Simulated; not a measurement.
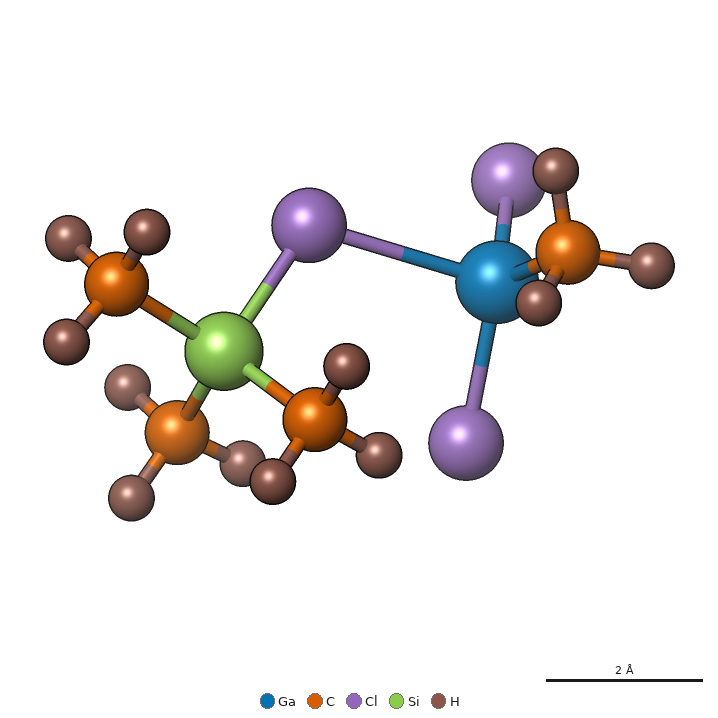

Starting geometry of the run.

Input file:

```yaml
crystal:
  periodic: [false, false, false]
  atoms:
    - {symbol: Ga, position_ang: [-0.377560, -1.620694, 2.190914]}
    - {symbol: C, position_ang: [-2.073470, -0.732692, 2.565296]}
    - {symbol: Cl, position_ang: [-0.222383, -2.973890, 0.494509]}
    - {symbol: Cl, position_ang: [1.043617, -2.081236, 3.745033]}
    - {symbol: Si, position_ang: [0.666983, 0.592416, -0.873144]}
    - {symbol: Cl, position_ang: [0.955691, 0.395855, 1.236827]}
    - {symbol: C, position_ang: [1.158880, 2.352523, -1.208430]}
    - {symbol: C, position_ang: [-1.131312, 0.281129, -1.201497]}
    - {symbol: C, position_ang: [1.800861, -0.639769, -1.663113]}
    - {symbol: H, position_ang: [-1.910821, 0.122823, 3.221243]}
    - {symbol: H, position_ang: [-2.746692, -1.433442, 3.062562]}
    - {symbol: H, position_ang: [-2.539688, -0.398140, 1.638374]}
    - {symbol: H, position_ang: [1.064248, 2.564095, -2.277799]}
    - {symbol: H, position_ang: [2.195652, 2.535529, -0.918449]}
    - {symbol: H, position_ang: [0.520588, 3.053147, -0.666173]}
    - {symbol: H, position_ang: [-1.762574, 0.966368, -0.631860]}
    - {symbol: H, position_ang: [-1.335700, 0.438614, -2.265026]}
    - {symbol: H, position_ang: [-1.403663, -0.746242, -0.952866]}
    - {symbol: H, position_ang: [1.714544, -0.576809, -2.752125]}
    - {symbol: H, position_ang: [1.542033, -1.653578, -1.352913]}
    - {symbol: H, position_ang: [2.840565, -0.445808, -1.391362]}
basis:
  gaussian: {orbitals: def2-SVP}
hamiltonian: {xc: pbe, dispersion: d4}
neb:
  images: 7
  climbing: true
  max_iterations: 60
  initial_path: linear
  final_atoms:
    - {symbol: Ga, position_ang: [0.147325, -1.816834, 2.980222]}
    - {symbol: C, position_ang: [0.041501, -0.517857, 0.847220]}
    - {symbol: Cl, position_ang: [-1.660239, -2.933350, 2.750247]}
    - {symbol: Cl, position_ang: [0.142417, -0.170274, 4.342406]}
    - {symbol: Si, position_ang: [-0.038638, 0.475214, -0.779711]}
    - {symbol: Cl, position_ang: [1.999432, -2.825154, 2.634384]}
    - {symbol: C, position_ang: [-0.073703, 2.288636, -0.335644]}
    - {symbol: C, position_ang: [-1.596215, -0.030917, -1.676717]}
    - {symbol: C, position_ang: [1.482705, 0.053350, -1.776937]}
    - {symbol: H, position_ang: [-0.858350, -0.255132, 1.411628]}
    - {symbol: H, position_ang: [0.959237, -0.203492, 1.353448]}
    - {symbol: H, position_ang: [0.062353, -1.573947, 0.561731]}
    - {symbol: H, position_ang: [-0.119990, 2.905862, -1.236961]}
    - {symbol: H, position_ang: [0.820948, 2.578830, 0.221147]}
    - {symbol: H, position_ang: [-0.944565, 2.530697, 0.278872]}
    - {symbol: H, position_ang: [-2.486188, 0.182454, -1.079174]}
    - {symbol: H, position_ang: [-1.691202, 0.511550, -2.621272]}
    - {symbol: H, position_ang: [-1.593893, -1.099745, -1.905279]}
    - {symbol: H, position_ang: [1.486919, 0.599559, -2.724108]}
    - {symbol: H, position_ang: [1.523287, -1.014181, -2.007918]}
    - {symbol: H, position_ang: [2.396658, 0.314931, -1.237581]}
```

Command:

```sh
dft run in.yaml --threads 11 --pin off --events-out ev --progress --plain --max-ram 120832MiB --backend cuda --devices 0, --max-vram 75GiB
```

Output (its end):

```
mean field -102115.44844524 eV, -3752.6735140255 hartree, gradient 7.7e-7 eV, S^2 0.000000; 0 other end points of the search recorded, 0 dependent functions left out
the calculation of the forces begins
reference -102115.44849990 eV, -3752.6735160342 hartree; 66, 66 occupied and 154, 154 virtual orbitals, 2464 factors
these checks for a lower state are left out or cut short: stability, starts, cluster_reference, orbital_swaps, neighbouring_geometries, increment
2464 factors; their error is unknown
mean field -102115.46865081 eV, -3752.6742565667 hartree, gradient 2.2e-6 eV, S^2 0.000000; 0 other end points of the search recorded, 0 dependent functions left out
the calculation of the forces begins
reference -102115.46870565 eV, -3752.6742585820 hartree; 66, 66 occupied and 154, 154 virtual orbitals, 2464 factors
these checks for a lower state are left out or cut short: stability, starts, cluster_reference, orbital_swaps, neighbouring_geometries, increment
2464 factors; their error is unknown
mean field -102115.45855131 eV, -3752.6738854170 hartree, gradient 8.8e-7 eV, S^2 0.000000; 0 other end points of the search recorded, 0 dependent functions left out
the calculation of the forces begins
reference -102115.45860696 eV, -3752.6738874621 hartree; 66, 66 occupied and 154, 154 virtual orbitals, 2464 factors
these checks for a lower state are left out or cut short: stability, starts, cluster_reference, orbital_swaps, neighbouring_geometries, increment
2464 factors; their error is unknown
mean field -102115.36154324 eV, -3752.6703204361 hartree, gradient 2.9e-6 eV, S^2 0.000000; 0 other end points of the search recorded, 0 dependent functions left out
the calculation of the forces begins
reference -102115.36159834 eV, -3752.6703224610 hartree; 66, 66 occupied and 154, 154 virtual orbitals, 2464 factors
NEB iter  31: max|band force component| = 2.602e-2 eV/Å  barrier→ = 1.4887 eV  barrier← = 1.0522 eV  CI = image 4  CI's point: of a kind that is not told: the force calls were inconclusive, a negative curvature could not be distinguished from the path's own, the only one lies far off the path, or fixed occupations may fill a level only in part  Δτ_max = 0.0000 Å  (1127 SCF iters)
WARN: NEB end point (image 0): the path dips 0.061930 eV below it before the top, so the barrier from the dip is that much higher. The path crosses a lower well, or the end point is a saddle point, which neb.relax_end_points tests for
WARN: NEB end point (image 8): the path dips 0.117764 eV below it before the top, so the barrier from the dip is that much higher. The path crosses a lower well, or the end point is a saddle point, which neb.relax_end_points tests for
Total energy: -102114.95311731 eV, -3752.6553110600 hartree
Atom 0 at     0.304277    -1.660055     1.713707 Å, force     0.000594     0.000523    -0.006323 eV/Å
Atom 1 at    -1.112611    -0.169910     1.695149 Å, force    -0.012576     0.003354     0.000193 eV/Å
Atom 2 at     0.022433    -3.088297     0.040989 Å, force     0.005346     0.005333    -0.003916 eV/Å
Atom 3 at     0.262161    -2.632915     3.662314 Å, force    -0.000665     0.000818     0.003718 eV/Å
Atom 4 at     0.209813     0.364960    -0.574640 Å, force    -0.007786    -0.004337     0.000972 eV/Å
Atom 5 at     2.219190    -0.481738     1.419811 Å, force    -0.003710     0.002370    -0.021819 eV/Å
Atom 6 at     0.529562     2.156273    -0.124828 Å, force     0.006019    -0.004235     0.001852 eV/Å
Atom 7 at    -1.477559    -0.003250    -1.306811 Å, force     0.006208    -0.006644     0.001079 eV/Å
Atom 8 at     1.524439    -0.386787    -1.676335 Å, force    -0.001839     0.000675     0.017174 eV/Å
Atom 9 at    -1.070401     0.878622     1.345958 Å, force     0.003129    -0.002560     0.006198 eV/Å
Atom 10 at    -1.072517    -0.075866     2.803371 Å, force    -0.001178     0.002196    -0.002845 eV/Å
Atom 11 at    -2.078323    -0.615189     1.392616 Å, force     0.007992     0.000299     0.001725 eV/Å
Atom 12 at     0.886692     2.658166    -1.050353 Å, force     0.001574     0.000855     0.002175 eV/Å
Atom 13 at     1.330027     2.229155     0.635452 Å, force    -0.001412     0.004119    -0.000501 eV/Å
Atom 14 at    -0.373559     2.685321     0.235318 Å, force    -0.002630    -0.000930     0.000027 eV/Å
Atom 15 at    -2.308453     0.543817    -0.825145 Å, force     0.001181     0.000697    -0.000856 eV/Å
Atom 16 at    -1.424998     0.289678    -2.378351 Å, force    -0.000341     0.002697    -0.001287 eV/Å
Atom 17 at    -1.669800    -1.093767    -1.262478 Å, force    -0.001867     0.002257    -0.000986 eV/Å
Atom 18 at     1.274947    -0.066290    -2.713134 Å, force    -0.000643    -0.001115     0.003986 eV/Å
Atom 19 at     1.488011    -1.491515    -1.631575 Å, force     0.000088    -0.003857    -0.000722 eV/Å
Atom 20 at     2.536467    -0.040214    -1.401034 Å, force     0.002515    -0.002516     0.000157 eV/Å
Dipole moment:    -0.417590     1.226296    -0.929006 e Å
```

The run converged.

Run time: the run behind this (21 atoms in its input) needed 2.5 min (wall time) on one NVIDIA H100 GPU, with 11 threads of AMD EPYC 7R13. The host was shared, so the time is rough. The program was a development build.
